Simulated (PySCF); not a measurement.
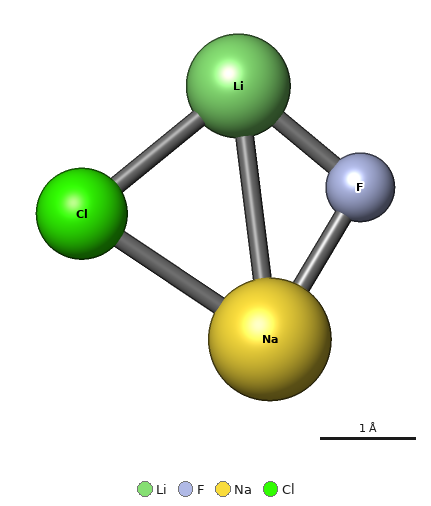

**Figure 1.** The starting structure (ball-and-stick view, seen at a tilt). Sticks mark near contacts. Bond lengths as drawn: Cl–Li 2.17 Å, Cl–Na 2.39 Å, F–Li 1.67 Å, F–Na 1.89 Å and Li–Na 2.70 Å.

**Geometry relaxation, with input and output: LiNaClF**

System: LiNaClF.
Method: PBE0-D3(BJ)/def2-TZVPD geometry optimisation, gas phase (PySCF 2.14.0).

### Input file
```
{"job": {"xc": "PBE0", "basis": "def2-TZVPD", "d3": "d3bj", "grid": 3, "kind": "geom", "shake": 0.01}, "charge": 0, "multiplicity": 1, "parts": [{"atoms": "0-1", "charge": 0, "multiplicity": 1}, {"atoms": "2-3", "charge": 0, "multiplicity": 1}]}
Li     0.134614    -0.890834     0.433422
F      0.565530     0.230339    -0.728711
Na     1.852224    -0.805522    -1.647738
Cl     1.423787    -2.556896    -0.082790
```

The first line tells a small driver script what to run in PySCF; the rest is the geometry in Å.

Hardware: 1 CPU thread, shared host.

Run as:
```bash
OMP_NUM_THREADS=1 python <driver script> task.json out
```

### Output
```
step   0  E = -729.75102036  max force = 0.025393
step   1  E = -729.75806574  max force = 0.008126
step   2  E = -729.75675007  max force = 0.013596
step   3  E = -729.75907309  max force = 0.005485
step   4  E = -729.75953850  max force = 0.001941
step   5  E = -729.75962410  max force = 0.000708
step   6  E = -729.75962994  max force = 0.000415
step   7  E = -729.75963332  max force = 0.000191
optimisation converged
```

### Trajectory as extended XYZ (Å, eV, eV/Å), 8 frames, from step=0 to step=7
```
4
Properties=species:S:1:pos:R:3:forces:R:3 step=0 energy=-19857.53671
Li    0.1346   -0.8908    0.4334    0.0278  -0.0028  -0.0126
F     0.5655    0.2303   -0.7287   -1.1688   1.3057   0.6017
Na    1.8522   -0.8055   -1.6477    1.1267  -0.3285  -1.1370
Cl    1.4238   -2.5569   -0.0828    0.0144  -0.9744   0.5478
4
Properties=species:S:1:pos:R:3:forces:R:3 step=1 energy=-19857.72843
Li    0.1565   -0.9002    0.4180    0.1056  -0.0405  -0.0855
F     0.5271    0.2892   -0.7209   -0.3673   0.4162   0.1747
Na    1.9013   -0.7403   -1.7428    0.1955  -0.4178   0.0285
Cl    1.3912   -2.6716    0.0198    0.0662   0.0421  -0.1177
4
Properties=species:S:1:pos:R:3:forces:R:3 step=2 energy=-19857.69263
Li    0.1614   -0.8826    0.4041   -0.0015   0.0292  -0.0055
F     0.5097    0.3192   -0.7203   -0.3197   0.3495   0.1634
Na    1.8684   -0.8539   -1.6333    0.4132   0.3205  -0.6728
Cl    1.4367   -2.6056   -0.0762   -0.0919  -0.6992   0.5150
4
Properties=species:S:1:pos:R:3:forces:R:3 step=3 energy=-19857.75584
Li    0.1665   -0.8912    0.4038    0.0376   0.0025  -0.0362
F     0.5090    0.3194   -0.7202   -0.2735   0.2820   0.1480
Na    1.8839   -0.8019   -1.6825    0.2349  -0.1119  -0.2034
Cl    1.4168   -2.6492   -0.0269    0.0010  -0.1727   0.0916
4
Properties=species:S:1:pos:R:3:forces:R:3 step=4 energy=-19857.76850
Li    0.1749   -0.8901    0.4037    0.0402  -0.0038  -0.0563
F     0.4890    0.3360   -0.7168   -0.0998   0.0951   0.0715
Na    1.8974   -0.8005   -1.6903    0.0621  -0.0502  -0.0474
Cl    1.4148   -2.6684   -0.0224   -0.0024  -0.0412   0.0321
4
Properties=species:S:1:pos:R:3:forces:R:3 step=5 energy=-19857.77083
Li    0.1758   -0.8945    0.3930    0.0364  -0.0041  -0.0291
F     0.4843    0.3519   -0.7065   -0.0276   0.0039   0.0208
Na    1.8947   -0.8029   -1.6943    0.0071  -0.0115   0.0077
Cl    1.4214   -2.6774   -0.0180   -0.0160   0.0117   0.0006
4
Properties=species:S:1:pos:R:3:forces:R:3 step=6 energy=-19857.77099
Li    0.1842   -0.8939    0.3940    0.0125  -0.0094  -0.0204
F     0.4755    0.3531   -0.7078    0.0033  -0.0105   0.0140
Na    1.8979   -0.8004   -1.6895   -0.0079  -0.0014   0.0051
Cl    1.4186   -2.6818   -0.0225   -0.0079   0.0213   0.0013
4
Properties=species:S:1:pos:R:3:forces:R:3 step=7 energy=-19857.77108
Li    0.1835   -0.8967    0.3913    0.0076  -0.0064  -0.0070
F     0.4768    0.3545   -0.7036    0.0032  -0.0071   0.0038
Na    1.8957   -0.8000   -1.6901   -0.0044   0.0037   0.0038
Cl    1.4202   -2.6807   -0.0234   -0.0064   0.0098  -0.0006
```

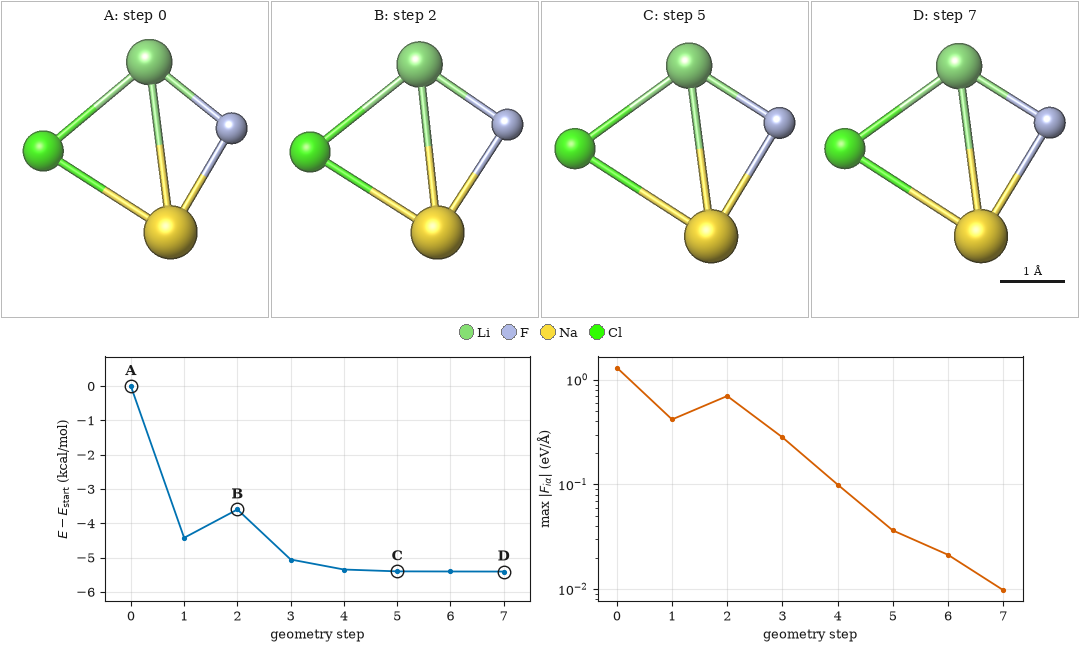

**Figure 2.** Frames of the relaxation (ball-and-stick view, seen on its broad side) above the curves, on which the letters mark them (steps are counted from 0).

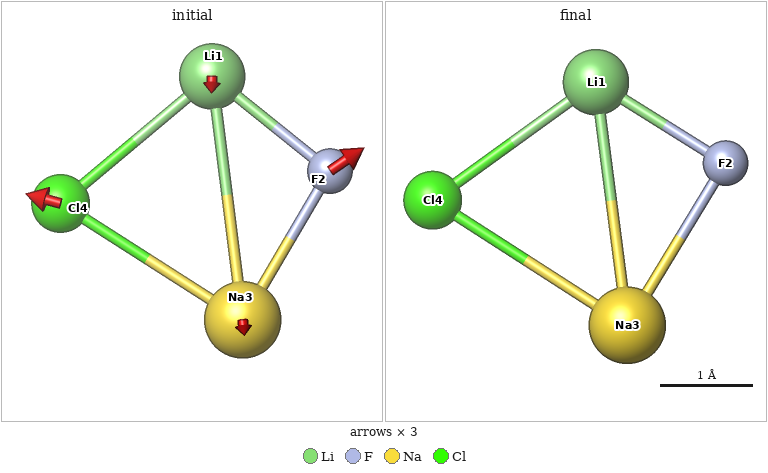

**Figure 3.** Before (left) and after (right) the relaxation, at one scale (ball-and-stick view, seen on its broad side). The red arrows give the displacements, magnified 3 times. The atom that moves furthest after the best rigid fit is F2 (0.15 Å). By element the largest moves are F 0.15 Å, Cl 0.14 Å, Li 0.06 Å, Na 0.06 Å. Among the contacts that change: F2–Na3 1.890 → 2.078 Å, Na3–Cl4 2.387 → 2.558 Å, Li1–Cl4 2.169 → 2.210 Å, Li1–F2 1.671 → 1.688 Å. Among the angles that change: F2–Li1–Cl4 101.3° → 112.3°, Li1–F2–Na3 98.4° → 90.8°, F2–Li1–Na3 43.8° → 50.4°. Over 7 geometry steps the energy falls by 5.40 kcal/mol. The largest force component goes from 1.3 to 0.0098 eV/Å. (Atoms are counted from 1 in the order of the input.)

### Results in brief

```csv
quantity,value
outcome,converged
total energy,−729.759633 hartree
dipole moment,3.27 D
point group,Cs
wall time,40 s
peak memory,0.57 GiB
```

Hardware used: one thread of Arm Neoverse V1. The machine was shared with other jobs.
